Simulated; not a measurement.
# Calculations on AcSiRh

**1. Relaxation**

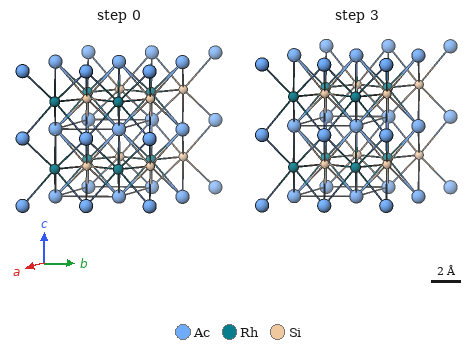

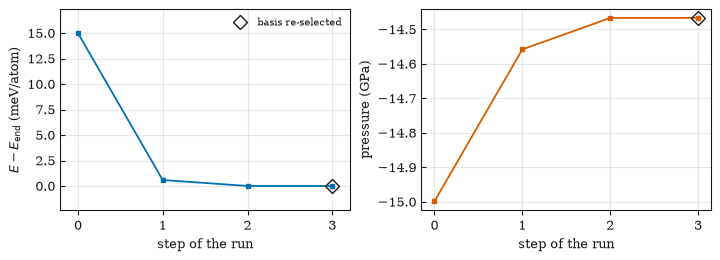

First and last geometry of a relaxation of crystalline AcSiRh (built on the BaPtSb type) (coarse preliminary run), with the history of the run. Style: ball-and-stick. Shown: the cell of the calculation, repeated 2 × 2 × 2 with one cell outlined, from a free direction.

Theory: DFT PBEsol, scalar-relativistic, plane waves, PAW.

Input file:
```yaml
crystal:
  lattice:
    - [4.5208621243, 0.0, 0.0]
    - [-2.2604310622, 3.9151814466, 0.0]
    - [0.0, 0.0, 4.8687741158]
  atoms:
    - { symbol: Ac, position: [0.0, 0.0, 0.0] }
    - { symbol: Rh, position: [0.6666666667, 0.3333333333, 0.5] }
    - { symbol: Si, position: [0.3333333333, 0.6666666667, 0.5] }
basis:
  ecutwfc: 600
  ecutrho_ratio: 5
kpoints:
  mp_grid: { grid: [6, 6, 4] }
hamiltonian:
  xc: pbesol
scf:
  occupations: { method: gaussian, width: 0.05 }
output:
  forces: true
  stress: true
  eigenvalues: true
relax:
  f_tol: 0.04
  max_steps: 40
  cell: { stress_tol: 0.4, fix: [volume] }
```

Run as
```bash
dft run input.yaml --threads 4 --pin off --max-ram 4096MiB --backend cpu --events-out ev --progress --plain --runs-dir out
```

### What do the curves and the structures tell?

It converged. No atom moves by more than 0.005 Å relative to the cell. The drawn cell changes at constant volume: a = b 4.521 → 4.419 Å (−2.2 %), c 4.869 → 5.095 Å (+4.6 %). Near-neighbour distances that change, for instance: Rh2–Si3 2.610 → 2.551 Å, Ac1–Rh2 3.569 → 3.606 Å, Ac1–Si3 3.569 → 3.606 Å. The space group stays P-6m2 (No. 187). The energy falls by 15.0 meV per atom in 2 accepted moves (3 points after the start). All forces vanish by symmetry, so only the cell relaxes. Pressure: −15.00 GPa at the start and −14.47 GPa at the end. The SCF was repeated once at an unchanged geometry on a basis and grid sized afresh for the cell, which shifted the energy by less than 0.05 meV per atom at most. The run took 11 s on 4 threads of Arm Neoverse V1, with other jobs on the host, peak memory 0.59 GiB.

```tsv
step	E − E(0), meV/atom	pressure, GPa	note
0	0.00	-15.00	
1	-14.40	-14.56	
2	-14.98	-14.47	
3	-14.99	-14.47	same geometry, new basis
```

**2. Relaxation**

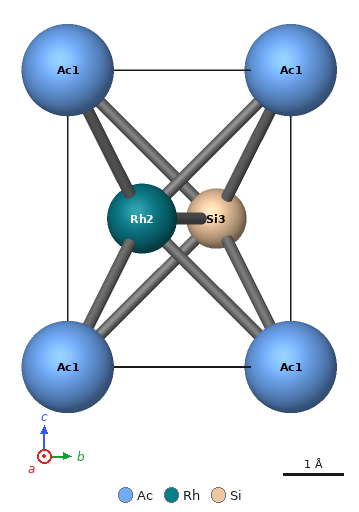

Starting structure of a crystal of AcSiRh (built on the BaPtSb type) (coarse preliminary run). Style: ball-and-stick. Shown: the cell of the calculation, along the a axis.

Case: volume 27.289 Å^3/atom.

All numbers below come from DFT PBEsol, scalar-relativistic, plane waves, PAW.

Input file:
```yaml
crystal:
  lattice:
    - [4.3443720071, 0.0, 0.0]
    - [-2.1721860036, 3.7623365217, 0.0]
    - [0.0, 0.0, 5.0087775319]
  atoms:
    - { symbol: Ac, position: [0.0, 0.0, 0.0] }
    - { symbol: Rh, position: [0.6666666667, 0.3333333333, 0.5] }
    - { symbol: Si, position: [0.3333333333, 0.6666666667, 0.5] }
basis:
  ecutwfc: 600
  ecutrho_ratio: 5
kpoints:
  mp_grid: { grid: [6, 6, 4] }
hamiltonian:
  xc: pbesol
scf:
  occupations: { method: gaussian, width: 0.05 }
output:
  forces: true
  stress: true
  eigenvalues: true
relax:
  f_tol: 0.04
  max_steps: 40
  cell: { stress_tol: 0.4, fix: [volume] }
```

Launched with:
```bash
dft run input.yaml --threads 4 --pin off --max-ram 4096MiB --backend cpu --events-out ev --progress --plain --runs-dir out
```

Predict the outcome.

Answer. The atoms keep their places relative to the cell (all moves are under 0.005 Å). The drawn cell changes at constant volume: a = b 4.344 → 4.355 Å (+0.2 %), c 5.009 → 4.985 Å (−0.5 %). Near-neighbour distances that change, for instance: Rh2–Si3 2.508 → 2.514 Å, Ac1–Rh2 3.544 → 3.540 Å, Ac1–Si3 3.544 → 3.540 Å. The space group stays P-6m2 (No. 187). Over 1 accepted move (2 points after the start) the energy falls by 0.9 meV per cell of the calculation. All forces vanish by symmetry, so only the cell relaxes. The pressure goes from −12.56 to −12.61 GPa. At 1 point the geometry stayed and the basis and grid were re-selected for the new cell (energy shift of less than 0.05 meV per cell of the calculation at most each time). Cost: 7.9 s on 4 threads of Arm Neoverse V1, on a shared host, peak memory 0.57 GiB.

Final geometry:

```xyz
3
Lattice="4.3547 0.0000 0.0000 -2.1774 3.7713 0.0000 0.0000 0.0000 4.9850" Properties=species:S:1:pos:R:3 pbc="T T T"
Ac    2.1774    3.7713    4.9850
Rh    2.1774    1.2571    2.4925
Si    0.0000    2.5142    2.4925
```

**3. Distortion**

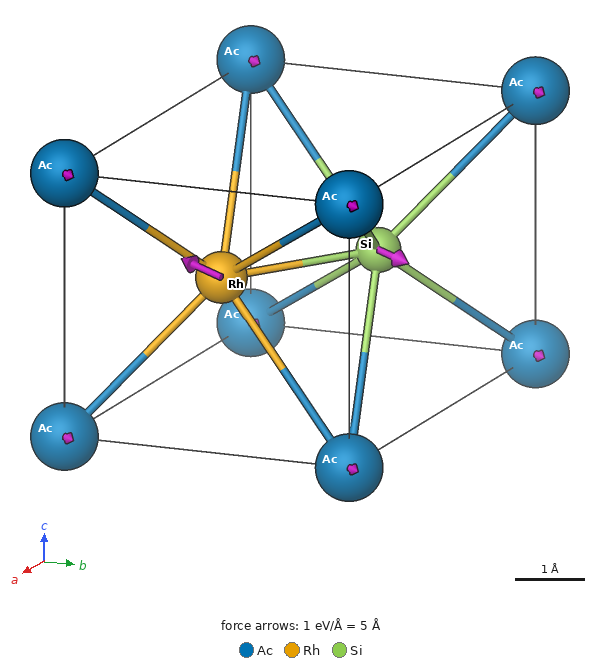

A changed version of crystalline AcSiRh (built on the BaPtSb type), with the computed forces as purple arrows. Besides, the cell is strained by +3.0 % along [1 2 0], +0.1 % along c, none along the third axis (volume +3.0 %). The picture is a ball-and-stick view of the cell of the calculation, seen from a free direction.

All numbers below come from DFT PBEsol, scalar-relativistic, plane waves, PAW. Settings: plane-wave cutoff 600 eV; k-point mesh 8 × 8 × 8; occupations gaussian; smearing width 0.05 eV; no spin polarisation.

Q: How do the forces relate to the distortion?

A: The atoms keep their fractional coordinates. No relaxation follows. Near-neighbour distances before and after: Rh–Si 2.402 → 2.419 to 2.473 Å, Ac–Si 3.302 → 3.317 to 3.356 Å, Ac–Rh 3.302 → 3.317 to 3.356 Å. The space group (tolerance 0.01 Å) goes from P-6m2 (No. 187) to Amm2 (No. 38). Energy change: +8.7 meV per atom. The pressure goes from 0.0 to −3.1 GPa. The principal stresses (compression positive) are −2.1 GPa along c, −3.1 GPa along a, −4.0 GPa along [1 2 0]. The largest force is 0.16 eV/Å, on the Rh atom, along [−1 −2 0].
